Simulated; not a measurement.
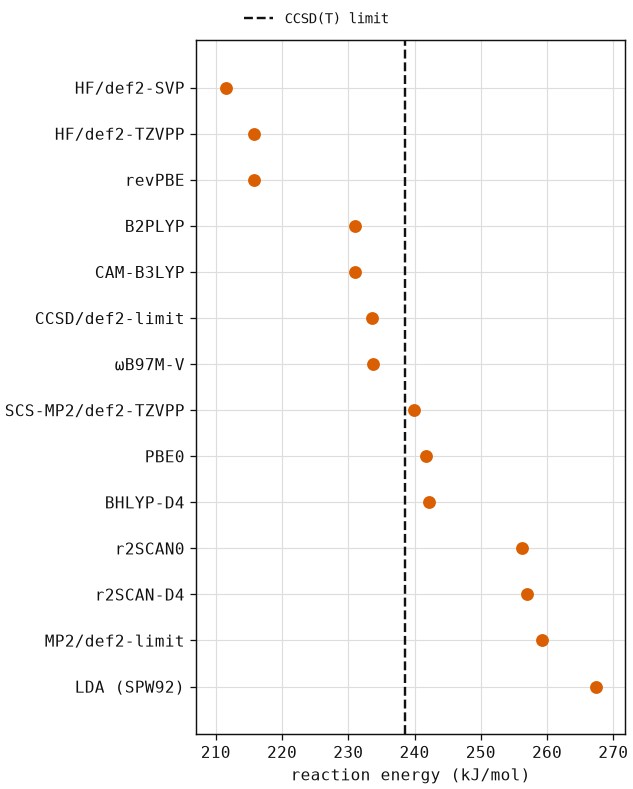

Electronic reaction energy of CH₇ClSi₂ ([SiH3]C[SiH2]Cl) → CH₅ClSi (C[SiH2]Cl) + SiH₂ ([SiH2]) [singlet] (SMILES in brackets) at several levels (functionals in def2-TZVPP unless a basis is named), isolated molecules at PBE0-D4 triple-zeta geometries, minima by their frequencies, no zero-point or thermal terms. The line is frozen-core CCSD(T) at the basis limit (MP2 extrapolated from triple and quadruple zeta, plus CCSD(T) less MP2 in a smaller set). B2PLYP holds a correlation term that converges slowly with the basis, so part of the distance to the limit is basis error. No dispersion term is added to revPBE, B2PLYP, CAM-B3LYP, PBE0 and r2SCAN0. The distance of HF/def2-SVP and SCS-MP2/def2-TZVPP to the limit includes basis error. The limit lies 6.4 kJ/mol from CCSD(T)/def2-TZVPP, so the line itself is uncertain by a part of that.

What do zero-point energy and temperature add?

Zero-point change −10.0 kJ/mol; at 298.15 K and 1 bar the CCSD(T) limit plus thermal terms gives an enthalpy of reaction of 232.7 and a free energy of 188.8 kJ/mol (harmonic PBE0-D4 modes, ideal gas).

What range do the values span, the line included?

From 211.5 kJ/mol (HF/def2-SVP) to 267.3 kJ/mol (LDA (SPW92)).

Caveats: one conformer of each flexible molecule.
